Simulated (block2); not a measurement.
# DMRG/ANO-RCC-MB run of SF (Monosulfur monofluoride)

Aim: the vertical ionisation energy of SF (Monosulfur monofluoride) at DMRG/ANO-RCC-MB, from 2 runs. The job is set up through a Python script.

The calculation is run with block2 0.5.4.

4 further runs of the same task are left out: 3 that didn't finish, 1 set aside as unsound or not needed.

### Step 1. Starting point

The species is SF (2 atoms), meant as a doublet with charge 0. As SMILES, `F[S]`. The coordinates come from a GFN2-xTB relaxation.

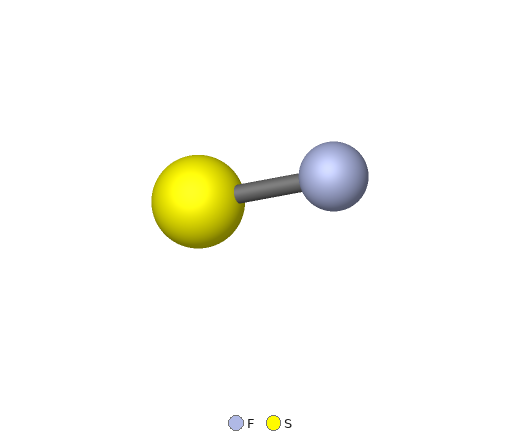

Viewed from a chosen angle; fluorine light blue, sulfur yellow.

### Step 2. The energy at DMRG/ANO-RCC-MB

block2_dmrg.py reads:

```python
import numpy as np
from pyscf import cc, dft, gto, lo, mcscf, mp, scf
from pyblock2._pyscf.ao2mo import integrals as itg
from pyblock2.driver.core import DMRGDriver, SymmetryTypes

geom = """
F
S 1 1.62653
"""
mol = gto.M(
    atom=geom,
    basis="ano-rcc-mb",
    spin=1,
    verbose=3,
    max_memory=2000,
)
print("nao                     : %d" % (mol.nao))
mf = scf.ROHF(mol)
mf.conv_tol = 1e-10
mf.max_cycle = 200
mf.kernel()
if not mf.converged:
    mf = mf.newton().run(mf.mo_coeff, mf.mo_occ)
print(f"SCF energy              : {mf.e_tot:.10f}")
# MP2, CCSD and CCSD(T) with the same frozen core
ref = scf.UHF(mol).run(mf.make_rdm1(), conv_tol=1e-10)
pt = mp.MP2(ref, frozen=6).run()
mycc = cc.CCSD(ref, frozen=6)
mycc.max_cycle = 150
mycc.kernel()
print("MP2 total energy        : %.10f" % (pt.e_tot))
if mycc.converged:
    print("E(CCSD)                 : %.10f" % (mycc.e_tot))
    print(f"E(CCSD(T))              : {mycc.e_tot + mycc.ccsd_t():.10f}")
# a few density functionals on the same geometry and basis
ks = dft.UKS(mol, xc="bhandhlyp").set(conv_tol=1e-9, verbose=3).run(mf.make_rdm1())
if ks.converged:
    print(f"E(BHLYP)                : {ks.e_tot:.8f}")
ks = dft.UKS(mol, xc="camb3lyp").set(conv_tol=1e-9, verbose=3).run(mf.make_rdm1())
if ks.converged:
    print(f"E(CAM-B3LYP)            : {ks.e_tot:.8f}")
ks = dft.UKS(mol, xc="tpss").set(conv_tol=1e-9, verbose=3).run(mf.make_rdm1())
if ks.converged:
    print("E(TPSS)                 : %.8f" % (ks.e_tot))
ks = dft.UKS(mol, xc="r2scan").set(conv_tol=1e-9, verbose=3).run(mf.make_rdm1())
if ks.converged:
    print(f"E(r2SCAN)               : {ks.e_tot:.8f}")
# localise doubly occupied and virtual orbitals apart
mo = mf.mo_coeff.copy()
for a, b in ((6, 12), (13, 14)):
    if b - a > 1:
        mo[:, a:b] = lo.Boys(mol, mo[:, a:b]).kernel()
mf.mo_coeff = mo
ncas, n_elec, spin, ecore, h1e, g2e, orb_sym = itg.get_rhf_integrals(mf, ncore=6, ncas=8, pg_symm=False, g2e_symm=8)
drv = DMRGDriver(scratch="./tmp", symm_type=SymmetryTypes.SU2, stack_mem=1500 << 20, n_threads=1)
drv.initialize_system(n_sites=ncas, n_elec=n_elec, spin=spin, orb_sym=orb_sym)
mpo = drv.get_qc_mpo(h1e=h1e, g2e=g2e, ecore=ecore, iprint=0)
occs = np.array([1.8] * 6 + [1.0] * 1 + [0.2] * 1)
mps = drv.get_random_mps(tag="GS", bond_dim=25, nroots=1, occs=occs)
bond_dims = [25] * 2 + [50] * 4 + [100] * 4
noises = [0.0001] * 2 + [0.0001] * 4 + [1e-05] * 4 + [0]
thrds = [1e-07] * 10
e = drv.dmrg(mpo, mps, n_sweeps=16, tol=1e-06, bond_dims=bond_dims, noises=noises, thrds=thrds, iprint=2)
ms, dws, es = drv.get_dmrg_results()
print("DW                      : %.3e" % (dws[-1]))
print(f"E(final)                : {e:.10f}")
csf, coef = drv.get_csf_coefficients(mps, cutoff=0.08, iprint=1)
print(f"c0^2                    : {np.max(np.abs(coef)) ** 2:.4f}")
# exact diagonalisation in the same space
ci = mcscf.CASCI(mf, 8, (7, 6))
ci.fix_spin_(ss=0.75)
ci.fcisolver.conv_tol = 1e-10
ci.fcisolver.max_cycle = 200
ci.kernel()
print(f"E(FCI)                  : {ci.e_tot:.10f}")
```

Command:

```console
$ python block2_dmrg.py
```

Output:

```text
nao                     : 14
converged SCF energy = -496.561387961795
[... 32 lines left out ...]
 --> Site =    4-   5 .. Mmps =   24 Ndav =   1 E =   -496.5766065352 Error = 0.00e+00 FLOPS = 2.78e+08 Tdav = 0.00 T = 0.00
[... 29 lines left out ...]
 --> Site =    2-   3 .. Mmps =   24 Ndav =   6 E =   -496.6031518317 Error = 0.00e+00 FLOPS = 1.29e+09 Tdav = 0.00 T = 0.00
[... 29 lines left out ...]
 --> Site =    0-   1 .. Mmps =    4 Ndav =   1 E =   -496.6032024073 Error = 0.00e+00 FLOPS = 4.68e+08 Tdav = 0.00 T = 0.00
[... 20 lines left out ...]
 <-- Site =    1-   2 .. Mmps =   45 Ndav =   1 E =   -496.6032024073 Error = 1.54e-20 FLOPS = 1.06e+09 Tdav = 0.00 T = 0.00
[... 29 lines left out ...]
 <-- Site =    3-   4 .. Mmps =   37 Ndav =   1 E =   -496.6032024073 Error = 2.89e-24 FLOPS = 1.25e+09 Tdav = 0.00 T = 0.01
[... 29 lines left out ...]
 <-- Site =    5-   6 .. Mmps =    9 Ndav =   1 E =   -496.6032024073 Error = 0.00e+00 FLOPS = 8.56e+08 Tdav = 0.00 T = 0.00
[... 15 lines left out ...]
 --> Site =    1-   2 .. Mmps =   10 Ndav =   1 E =   -496.6032024073 Error = 0.00e+00 FLOPS = 1.15e+09 Tdav = 0.00 T = 0.00
 --> Site =    2-   3 .. Mmps =   15 Ndav =   1 E =   -496.6032024073 Error = 3.72e-24 FLOPS = 1.21e+09 Tdav = 0.00 T = 0.00
 --> Site =    3-   4 .. Mmps =   16 Ndav =   1 E =   -496.6032024073 Error = 1.13e-22 FLOPS = 9.85e+08 Tdav = 0.00 T = 0.01
 --> Site =    4-   5 .. Mmps =   19 Ndav =   1 E =   -496.6032024073 Error = 3.24e-21 FLOPS = 6.10e+08 Tdav = 0.00 T = 0.00
 --> Site =    5-   6 .. Mmps =   10 Ndav =   1 E =   -496.6032024073 Error = 5.96e-21 FLOPS = 3.79e+08 Tdav = 0.00 T = 0.00
 --> Site =    6-   7 .. Mmps =    6 Ndav =   1 E =   -496.6032024073 Error = 4.08e-22 FLOPS = 5.56e+07 Tdav = 0.00 T = 0.00
[... 8 lines left out ...]
DW                      : 5.958e-21
E(final)                : -496.6032024073
mps center changed (temporarily)
DTRIE T =      0.000
Number of CSF =          4 (cutoff =      0.08)
Sum of weights of included CSF =    0.978172967456531

CSF          0 222222-0  =   -0.974959820029210
CSF          1 222202-2  =    0.099122877022097
CSF          2 222-2220  =    0.094579591224555
CSF          3 222-+22-  =    0.094104585221977
c0^2                    : 0.9505
CASCI E = -496.603202476389  E(CI) = -47.5254068910049  S^2 = 0.7500000
E(FCI)                  : -496.6032024764
```

It took 6 s on 1 thread of AMD EPYC 9R45 (Zen 5), shared host; peak memory 0.27 GiB.

### Step 3. The singlet cation: a single-point energy at DMRG/ANO-RCC-MB

block2_dmrg.py reads:

```python
import numpy as np
from pyscf import cc, dft, gto, mcscf, mp, scf
from pyblock2._pyscf.ao2mo import integrals as itg
from pyblock2.driver.core import DMRGDriver, SymmetryTypes

geom = """
F      0.000000     0.000000     0.000000
S      0.000000     0.000000     1.626530
"""
mol = gto.M(
    atom=geom,
    basis="ano-rcc-mb",
    charge=1,
    spin=0,
    verbose=4,
    max_memory=2000,
)
print("basis functions          = %d" % (mol.nao))
mf = scf.RHF(mol)
mf.conv_tol = 1e-10
mf.max_cycle = 200
mf.kernel()
if not mf.converged:
    mf = mf.newton().run(mf.mo_coeff, mf.mo_occ)
print(f"E(SCF)                   = {mf.e_tot:.10f}")
# single-reference ladder for comparison
ref = mf
pt = mp.MP2(ref, frozen=6).run()
mycc = cc.CCSD(ref, frozen=6)
mycc.max_cycle = 150
mycc.kernel()
print("MP2 total energy         = %.10f" % (pt.e_tot))
if mycc.converged:
    print("E(CCSD)                  = %.10f" % (mycc.e_tot))
    print(f"E(CCSD(T))               = {mycc.e_tot + mycc.ccsd_t():.10f}")
    print(f"T1                       = {mycc.get_t1_diagnostic():.4f}")
# a few density functionals on the same geometry and basis
ks = dft.RKS(mol, xc="bhandhlyp").set(conv_tol=1e-9, verbose=3).run()
if ks.converged:
    print("E(BHLYP)                 = %.8f" % (ks.e_tot))
ks = dft.RKS(mol, xc="camb3lyp").set(conv_tol=1e-9, verbose=3).run()
if ks.converged:
    print("E(CAM-B3LYP)             = %.8f" % (ks.e_tot))
ks = dft.RKS(mol, xc="tpss").set(conv_tol=1e-9, verbose=3).run()
if ks.converged:
    print(f"E(TPSS)                  = {ks.e_tot:.8f}")
ks = dft.RKS(mol, xc="r2scan").set(conv_tol=1e-9, verbose=3).run()
if ks.converged:
    print("E(r2SCAN)                = %.8f" % (ks.e_tot))
# natural orbitals of MP2 give a compact matrix product state
occ_no, mo = mcscf.addons.make_natural_orbitals(mp.MP2(mf, frozen=6).run())
mf.mo_coeff = mo
ncas, n_elec, spin, ecore, h1e, g2e, orb_sym = itg.get_rhf_integrals(mf, ncore=6, ncas=8, pg_symm=False, g2e_symm=1)
dmrg = DMRGDriver(scratch="./tmp", symm_type=SymmetryTypes.SU2, stack_mem=1500 << 20, n_threads=1)
# orbital ordering
idx = dmrg.orbital_reordering(h1e, g2e, method="fiedler")
print("orbital order:", idx.tolist())
h1e = h1e[np.ix_(idx, idx)]
g2e = g2e[np.ix_(idx, idx, idx, idx)]
orb_sym = np.array(orb_sym)[idx]
dmrg.initialize_system(n_sites=ncas, n_elec=n_elec, spin=spin, orb_sym=orb_sym)
mpo = dmrg.get_qc_mpo(h1e=h1e, g2e=g2e, ecore=ecore, iprint=0)
occs = np.array([1.9] * 6 + [0.1] * 2)[idx]
psi = dmrg.get_random_mps(tag="GS", bond_dim=25, nroots=1, occs=occs)
bond_dims = [25] * 4 + [50] * 3 + [100] * 2
noises = [0.0001] * 4 + [0.0001] * 3 + [1e-05] * 2 + [0]
thrds = [1e-07] * 9
e = dmrg.dmrg(mpo, psi, n_sweeps=15, tol=1e-06, bond_dims=bond_dims, noises=noises, thrds=thrds, iprint=1)
ms, dws, es = dmrg.get_dmrg_results()
print("DW                       = %.3e" % (dws[-1]))
print("E(final)                 = %.10f" % (e))
dm1 = dmrg.get_1pdm(psi)
print("NOONs                    =", np.round(np.linalg.eigvalsh(dm1)[::-1], 5).tolist())
print("largest bipartite entropy = %.4f" % (max(dmrg.get_bipartite_entanglement(psi))))
csf, coef = dmrg.get_csf_coefficients(psi, cutoff=0.08, iprint=1)
print("leading coefficient squared = %.4f" % (np.max(np.abs(coef)) ** 2))
# exact diagonalisation in the same space
ci = mcscf.CASCI(mf, 8, (6, 6))
ci.fix_spin_(ss=0)
ci.fcisolver.conv_tol = 1e-10
ci.fcisolver.max_cycle = 200
ci.kernel()
print(f"exact diagonalisation    = {ci.e_tot:.10f}")
```

Command:

```console
$ python block2_dmrg.py
```

Output:

```text
[INPUT] verbose = 4
[INPUT] num. atoms = 2
[INPUT] num. electrons = 24
[INPUT] charge = 1
[INPUT] spin (= nelec alpha-beta = 2S) = 0
[INPUT] symmetry False subgroup None
[INPUT] Mole.unit = angstrom
[INPUT] Symbol           X                Y                Z      unit          X                Y                Z       unit  Magmom
[INPUT]  1 F      0.000000000000   0.000000000000   0.000000000000 AA    0.000000000000   0.000000000000   0.000000000000 Bohr   0.0
[INPUT]  2 S      0.000000000000   0.000000000000   1.626530000000 AA    0.000000000000   0.000000000000   3.073696233389 Bohr   0.0

nuclear repulsion = 46.849131815878
number of shells = 4
number of NR pGTOs = 94
number of NR cGTOs = 14
basis = ano-rcc-mb
ecp = {}
CPU time:         0.45
basis functions          = 14

******** <class 'pyscf.scf.hf.RHF'> ********
method = RHF
initial guess = minao
damping factor = 0
level_shift factor = 0
DIIS = <class 'pyscf.scf.diis.CDIIS'>
diis_start_cycle = 1
diis_space = 8
diis_damp = 0
SCF conv_tol = 1e-10
SCF conv_tol_grad = None
SCF max_cycles = 200
direct_scf = True
direct_scf_tol = 1e-13
chkfile to save SCF result = tmp07v290en
max_memory 2000 MB (current use 123 MB)
Set gradient conv threshold to 1e-05
Initial guess from minao.
init E= -496.578599106472

WARN: HOMO -0.252056028789035 == LUMO -0.252056028789032

[... 19 lines left out ...]
converged SCF energy = -496.081682924573
[... 23 lines left out ...]
Init t2, MP2 energy = -496.13901962574  E_corr(MP2) -0.0573367011668965
[... 18 lines left out ...]
CCSD converged
[... 1 line left out ...]
MP2 total energy         = -496.1390196259
[... 13 lines left out ...]
converged SCF energy = -497.102556295907
[... 10 lines left out ...]
converged SCF energy = -497.138973297423
[... 10 lines left out ...]
SCF not converged.
SCF energy = -497.189382464885
[... 9 lines left out ...]
SCF not converged.
SCF energy = -497.076114225354
[... 35 lines left out ...]
Sweep =    8 | Direction =  forward | Bond dimension =  100 | Noise =  1.00e-05 | Dav threshold =  1.00e-07
Time elapsed =      0.311 | E =    -496.1748840317 | DE = 5.68e-14 | DW = 4.55516e-21

Sweep =    9 | Direction = backward | Bond dimension =  100 | Noise =  0.00e+00 | Dav threshold =  1.00e-07
Time elapsed =      0.345 | E =    -496.1748840317 | DE = -7.11e-15 | DW = 5.22069e-21

DW                       = 5.221e-21
E(final)                 = -496.1748840317
NOONs                    = [1.9994, 1.99653, 1.96164, 1.96121, 1.92771, 1.04165, 1.0343, 0.07756]
largest bipartite entropy = 0.7007
DTRIE T =      0.000
Number of CSF =          9 (cutoff =      0.08)
Sum of weights of included CSF =    0.994550955732012

CSF          0 +2-02222  =    0.920190223177385
CSF          1 22+0222-  =   -0.250469155631576
CSF          2 +22022-2  =   -0.141254931176680
CSF          3 +2-20222  =   -0.127981922337679
CSF          4 +22+-2-2  =   -0.118053318004319
CSF          5 22++-22-  =   -0.116258605530384
CSF          6 +22-+2-2  =    0.086227802330933
CSF          7 22+-+22-  =    0.085206857971837
CSF          8 222022+-  =   -0.081152271434893
leading coefficient squared = 0.8468

******** <class 'pyscf.mcscf.casci.CASCI'> ********
CAS (6e+6e, 8o), ncore = 6, nvir = 0
natorb = False
canonicalization = True
sorting_mo_energy = False
max_memory 2000 MB (current use 286 MB)
******** <class 'pyscf.fci.addons.SpinPenaltyFCISolver'> ********
max. cycles = 200
conv_tol = 1e-10
davidson only = True
linear dependence = 1e-12
level shift = 0.001
max iter space = 12
max_memory 2000 MB
nroots = 1
pspace_size = 400
spin = None
Density matrix diagonal elements [1.90780854 1.99933186 1.09158997 1.99592814 1.9495059  1.92217123
 0.08377127 1.04989308]
CASCI converged
CASCI E = -496.174884152131  E(CI) = -47.0951937658561  S^2 = 0.0000000
exact diagonalisation    = -496.1748841521
```

It took 8.7 s on 1 thread of AMD EPYC 9R45 (Zen 5), shared host; peak memory 0.27 GiB.

### Step 4. Results

At DMRG/ANO-RCC-MB, 6 core orbitals frozen:

| quantity | value |
| --- | --- |
| run 1, DMRG/ANO-RCC-MB: total energy | -496.60320 Eh |
| singlet cation: total energy | -496.17488 Eh |
| singlet cation: T1 diagnostic of the CCSD step | 0.043 |
| vertical ionisation energy (to the singlet cation) | 11.655 eV |

What this shows: The vertical ionisation energy comes to 11.66 eV (269 kcal/mol). Only the singlet of the ionised species was computed; a triplet could lie lower. In a minimal basis such a difference can be off by several eV, whatever the method. The basis (run 1, DMRG/ANO-RCC-MB) was made for a relativistic Hamiltonian, but the run is non-relativistic. The T1 diagnostic (singlet cation) of 0.043 is above the customary mark for such species, so a single reference may not serve. The basis (singlet cation) was made for a relativistic Hamiltonian, but the run is non-relativistic.
